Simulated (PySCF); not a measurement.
# N2H4 (hydrazine) at CASSCF(8,8)/aug-cc-pVDZ

What is the vertical singlet–triplet gap of N2H4 (hydrazine) at CASSCF(8,8)/aug-cc-pVDZ? 

Program for the calculation: PySCF 2.14.0.

1 further run of the same task is left out (set aside as unsound or not needed).

## (1) The system as given

N2H4: 6 atoms, total charge 0, spin state singlet. SMILES: `NN`. Geometry: relaxed at PBE0-D4/def2-TZVP. This is one conformer, not always the lowest.

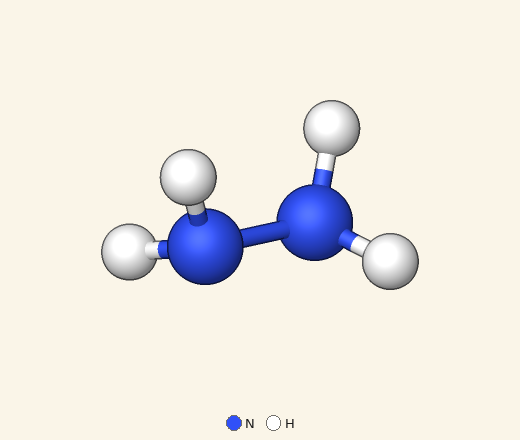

The structure, seen from a chosen angle (nitrogen blue, hydrogen white).

## (2) The energy at CASSCF(8,8)/aug-cc-pVDZ

Contents of run.py:

```python
import numpy
from pyscf import gto, scf, mp, mcscf

molecule = gto.M(
    atom='''
N     -0.255302    -1.326021     0.370197
N      0.845274     1.103222     0.169886
H     -2.033723    -1.393862    -0.341096
H      0.829023    -2.555288    -0.609815
H      0.196343     2.087580    -1.341139
H      0.418574     2.084179     1.751965
''',
    unit='bohr',
    basis='aug-cc-pvdz',
    spin=0,
    charge=0,
    verbose=3,
    max_memory=1860,
)

mf = molecule.RHF()
mf.conv_tol = 1e-10
mf.kernel()
if not mf.converged:
    mf = mf.newton().run(mf.mo_coeff, mf.mo_occ)

pt = mp.MP2(scf.addons.convert_to_uhf(mf)).run()
noons, natorbs = mcscf.addons.make_natural_orbitals(pt)
print('natural occupations', numpy.round(noons[:40], 4))
cas = mcscf.CASSCF(mf, 8, 8)
cas.fix_spin_(ss=0.0)
cas.natorb = True
cas.kernel(natorbs)
energy = cas.e_tot
print('Final energy', energy)
```

Started as:

```sh
$ OMP_NUM_THREADS=1 python run.py
```

Log:

```text
converged SCF energy = -111.201353406526
E(UMP2) = -111.578334878853  E_corr = -0.376981472326368
E(SCS-UMP2) = -111.573712942097  E_corr = -0.372359535570604
natural occupations [1.9999e+00 1.9999e+00 1.9845e+00 1.9780e+00 1.9667e+00 1.9666e+00
 1.9614e+00 1.9608e+00 1.9525e+00 3.1900e-02 2.2800e-02 2.2800e-02
 1.9400e-02 1.9100e-02 1.6800e-02 1.4300e-02 8.9000e-03 8.7000e-03
 8.6000e-03 7.3000e-03 7.2000e-03 6.8000e-03 6.5000e-03 3.6000e-03
 2.8000e-03 2.7000e-03 2.5000e-03 1.3000e-03 1.2000e-03 1.1000e-03
 1.0000e-03 1.0000e-03 9.0000e-04 8.0000e-04 8.0000e-04 7.0000e-04
 7.0000e-04 7.0000e-04 6.0000e-04 6.0000e-04]
CASSCF energy = -111.298392480760
CASCI E = -111.298392480760  E(CI) = -18.1190611190353  S^2 = 0.0000000
Final energy -111.29839248075967
```

Wall time 52 s (1 thread of Arm Neoverse V1, shared host); peak memory 0.21 GiB.

## (3) The triplet

Contents of input.py:

```python
import numpy
from pyscf import gto, scf, mp, mcscf

mol = gto.Mole()
mol.atom = '''
N       -0.135100      -0.701700       0.195900
N        0.447300       0.583800       0.089900
H       -1.076200      -0.737600      -0.180500
H        0.438700      -1.352200      -0.322700
H        0.103900       1.104700      -0.709700
H        0.221500       1.102900       0.927100
'''
mol.basis = 'aug-cc-pvdz'
mol.max_memory = 1860
mol.spin = 2
mol.verbose = 3
mol.charge = 0
mol.build()

mf = mol.ROHF()
mf.conv_tol = 1e-10
mf.kernel()
if not mf.converged:
    mf = mf.newton().run(mf.mo_coeff, mf.mo_occ)

pt = mp.MP2(scf.addons.convert_to_uhf(mf)).run()
noons, natorbs = mcscf.addons.make_natural_orbitals(pt)
print('natural occupations', numpy.round(noons[:40], 4))
cas = mcscf.CASSCF(mf, 8, 8)
cas.fix_spin_(ss=2.0)
cas.natorb = True
cas.kernel(natorbs)
e_tot = cas.e_tot
print('E(%s) = %.9f' % ('CASSCF', e_tot))
```

Started as:

```sh
$ OMP_NUM_THREADS=1 python input.py
```

Log:

```text
converged SCF energy = -110.977919720245
E(UMP2) = -111.355297699463  E_corr = -0.377377979218254
E(SCS-UMP2) = -111.347112314123  E_corr = -0.369192593878434
natural occupations [1.9999e+00 1.9999e+00 1.9839e+00 1.9771e+00 1.9670e+00 1.9644e+00
 1.9476e+00 1.9402e+00 1.0098e+00 9.8980e-01 4.0000e-02 2.2000e-02
 2.0600e-02 1.7500e-02 1.5000e-02 1.4400e-02 1.4100e-02 8.4000e-03
 8.0000e-03 7.5000e-03 6.8000e-03 6.5000e-03 5.6000e-03 5.4000e-03
 3.2000e-03 2.7000e-03 2.4000e-03 2.3000e-03 1.8000e-03 1.4000e-03
 1.4000e-03 1.1000e-03 9.0000e-04 9.0000e-04 9.0000e-04 7.0000e-04
 7.0000e-04 6.0000e-04 6.0000e-04 6.0000e-04]
CASSCF energy = -111.085979534344
CASCI E = -111.085979534344  E(CI) = -17.1049071248416  S^2 = 2.0000000
E(CASSCF) = -111.085979534
```

It took 22 s on 1 thread of Arm Neoverse V1, shared host; peak memory 0.21 GiB.

## (4) What came out

At CASSCF(8,8)/aug-cc-pVDZ:

| quantity | value |
| --- | --- |
| singlet: total energy | -111.29839 Eh |
| singlet: dipole moment (Hartree–Fock density) | 2.00 D |
| singlet: HOMO energy (Hartree–Fock orbitals) | -11.07 eV |
| singlet: LUMO energy (Hartree–Fock orbitals) | 0.99 eV |
| singlet: HOMO–LUMO gap (Hartree–Fock orbitals) | 12.06 eV |
| triplet: total energy | -111.08598 Eh |
| triplet: dipole moment (Hartree–Fock density) | 3.37 D |
| vertical energy of the triplet above the singlet | 5.780 eV |

In words: At this shape the triplet lies 5.78 eV (133 kcal/mol) above the singlet. Mulliken charges (singlet) of the mean-field density run from -0.13 on N1 to +0.10 on H4; in a basis this large or diffuse they mean little.
